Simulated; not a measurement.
BNH5F3: several calculations on one system

Part 1: Relaxation

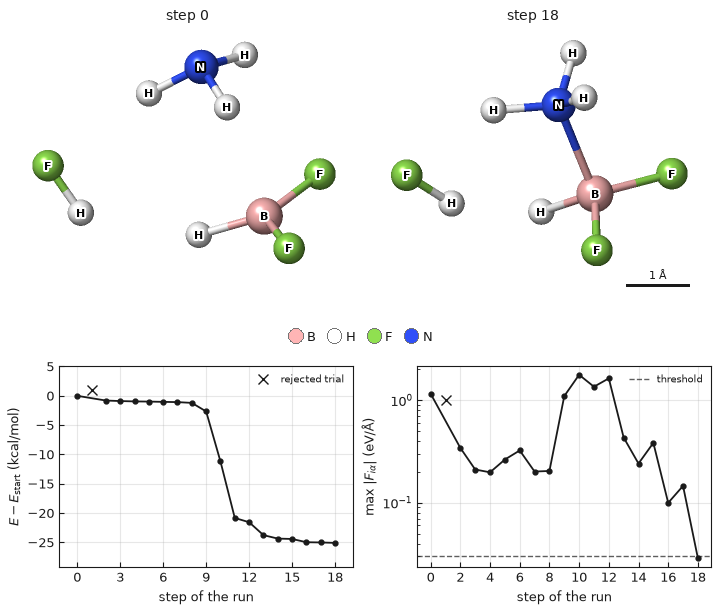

First and last geometry of a relaxation of BNH$_{5}$F$_{3}$, with the history of the run. The picture is a ball-and-stick view, seen at a tilt.

The run was meant to prepare an end point of a later path (reaction) calculation, from a guessed geometry; whether the relaxed structure still is that end point isn't judged here.

The calculation used an electronic-structure code, RKS PBE/6-31G*. Set-up: no spin polarisation; force threshold 0.03 eV/Å; at most 50 steps.

### Read the history and describe the run.

It converged. The energy falls by 25.1 kcal/mol in 17 accepted moves (18 points after the start). The largest force component goes from 1.2 to 0.029 eV/Å. The line search rejected the trial step at point 1 of the run, counted from 0. The N atom moves most after the best rigid fit: 0.74 Å. By element the largest moves are N 0.74 Å, F 0.59 Å, H 0.46 Å, B 0.45 Å. Near-neighbour distances that change, for instance: B–N 2.847 → 1.675 Å, B–H 1.175 → 1.251 Å, F–H 0.922 → 0.969 Å, B–F 1.333 → 1.380 Å. New bonds form, among them: B–N (2.85 → 1.68 Å). Among the angles between lasting bonds that change: H–B–F 120.0° → 112.5°, H–B–F 120.3° → 113.4°, F–B–F 118.8° → 115.4°. The run took 21 s on 2 threads of Intel(R) Xeon(R) 6975P-C (Granite Rapids) (shared host), peak memory 0.13 GiB.

Part 2: Relaxation

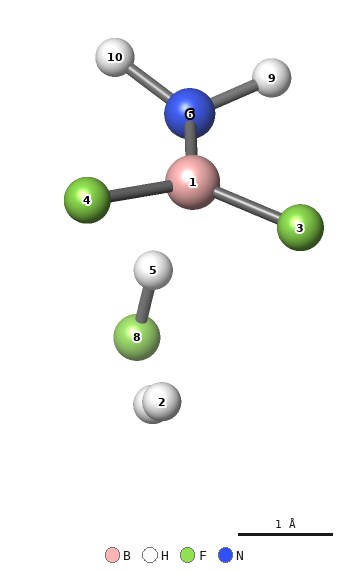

This is the input geometry for a relaxation of BNH5F3. Style: ball-and-stick. Shown from a free direction.

The run was meant to prepare an end point of a later path (reaction) calculation, from a guessed geometry; whether the relaxed structure still is that end point isn't judged here.

Theory: RKS PBE/6-31G*.

The input:
```yaml
crystal:
  periodic: [false, false, false]
  atoms:
    - { symbol: B, position_ang: [-1.001661, -0.409973, -0.636852] }
    - { symbol: H, position_ang: [0.908326, 0.901879, -1.454544] }
    - { symbol: F, position_ang: [-0.567935, -1.271959, -1.561029] }
    - { symbol: F, position_ang: [-1.702981, 0.663501, -1.010897] }
    - { symbol: H, position_ang: [1.30994, 0.48573, 1.082283] }
    - { symbol: "N", position_ang: [-0.689665, -0.636188, 0.800742] }
    - { symbol: H, position_ang: [1.335697, 1.03033, -0.920502] }
    - { symbol: F, position_ang: [2.09709, 0.969392, 1.124094] }
    - { symbol: H, position_ang: [-0.425297, -1.577257, 1.08526] }
    - { symbol: H, position_ang: [-1.263414, -0.155555, 1.491345] }
basis:
  gaussian: { orbitals: "6-31G*" }
hamiltonian:
  xc: pbe
relax:
  f_tol: 0.03
  max_steps: 50
```

Launched with:
```bash
dft run input.yaml --threads 2 --pin off --max-ram 3072MiB --backend cpu --events-out ev --progress --plain --runs-dir out
```

Predict the outcome.

Answer. After 31 accepted moves (32 points after the start) the energy has fallen by 38.5 kJ/mol. The largest force component goes from 1.9 to 0.03 eV/Å. The line search rejected the trial step at point 17 of the run, counted from 0. The forces were under the threshold at step 6 (counted from 0), but the run went on from there. H2 moves most after the best rigid fit: 2.12 Å. Largest moves by element: H 2.12 Å, F 1.76 Å, B 0.51 Å, N 0.15 Å. Among the contacts that change: H2–H7 0.696 → 0.753 Å, B1–N6 1.488 → 1.438 Å, H5–F8 0.925 → 0.968 Å.

Final geometry:

```xyz
10

B    -1.3101   -0.1216   -0.3546
H     2.7181   -0.1372   -1.0625
F    -0.9354   -0.3513   -1.6133
F    -2.3827    0.6341   -0.1108
H     0.4241    0.8195    0.6848
N    -0.5597   -0.6794    0.7373
H     2.2366    0.3638   -0.7724
F     0.7102    1.6532    0.2836
H     0.0927   -1.4401    0.5503
H    -0.9936   -0.7411    1.6575
```

After the run, drawn alike:

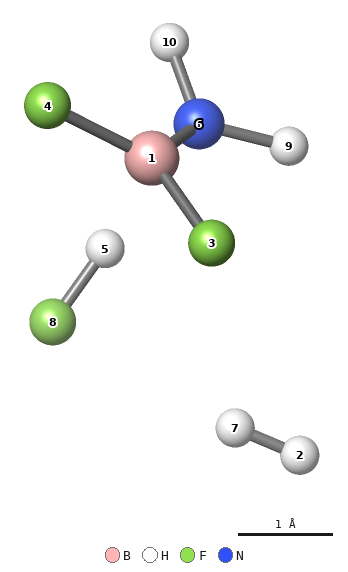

Part 3: Path

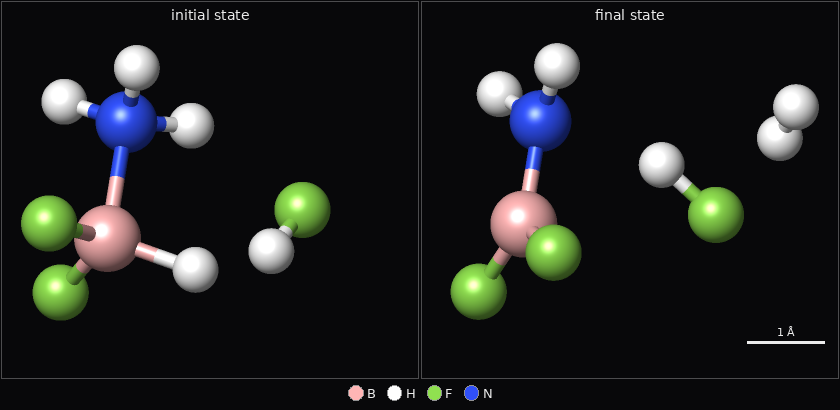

The two relaxed end points of a path for BNH5F3. Style: ball-and-stick. Shown at a tilt.

Theory: RKS PBE/6-31G*.

Set-up: 9 movable images; climbing image; force threshold 0.03 eV/Å; iteration limit 60.

Start:
```xyz
10

B    -0.4973   -0.1139   -0.8435
H     0.6599    0.1223   -1.2559
F    -1.0401   -1.2456   -1.4160
F    -1.3153    0.9994   -0.8386
H     0.4378    0.1645    1.1550
N    -0.2896   -0.4756    0.7791
H     1.4514    1.0205   -0.3253
F     1.7580    1.3073    0.5486
H     0.0101   -1.4491    0.9147
H    -1.1748   -0.3299    1.2818
```

End:
```xyz
10

B    -1.3004   -0.0522   -0.4041
H     2.7422   -0.3703   -0.9376
F    -0.8928   -0.3691   -1.6333
F    -2.3276    0.7842   -0.2426
H     0.4517    0.8230    0.6627
N    -0.6334   -0.6028    0.7441
H     2.2850    0.1755   -0.6924
F     0.8096    1.6147    0.2349
H    -0.0277   -1.4136    0.6215
H    -1.1065   -0.5894    1.6468
```

What barrier does the band find between them, and by what path?

Answer. The energy climbs by 80.1 kJ/mol to image 2 and then falls by 84.8 kJ/mol, so the end point sits at −4.7 kJ/mol. Breaking: B1–H2 (1.25 → 1.52 at the top → 4.09 Å), H5–N6 (1.04 → 1.29 at the top → 1.79 Å), H7–F8 (0.97 → 1.39 at the top → 2.26 Å). Forming: H2–H7 (1.52 → 0.87 at the top → 0.75 Å), H5–F8 (1.85 → 1.16 at the top → 0.97 Å). The band is converged. At the top, the vibrational analysis gives one imaginary mode (978i cm⁻¹), as a transition state must have.

Energies of the converged images:

```csv
image,path (Å),E (kJ/mol)
0,0.00,0.0
1,0.64,3.8
2,1.28,80.1
3,1.94,25.9
4,2.60,5.3
5,3.25,2.2
6,3.91,0.2
7,4.56,-1.9
8,5.22,-3.4
9,5.87,-4.3
10,6.53,-4.7
```

The geometry at the top of the path:

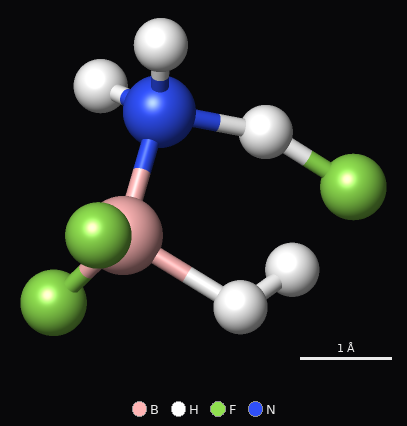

Cost: 3 min on 2 threads of Intel(R) Xeon(R) 6975P-C (Granite Rapids) (shared host), peak memory 0.14 GiB.
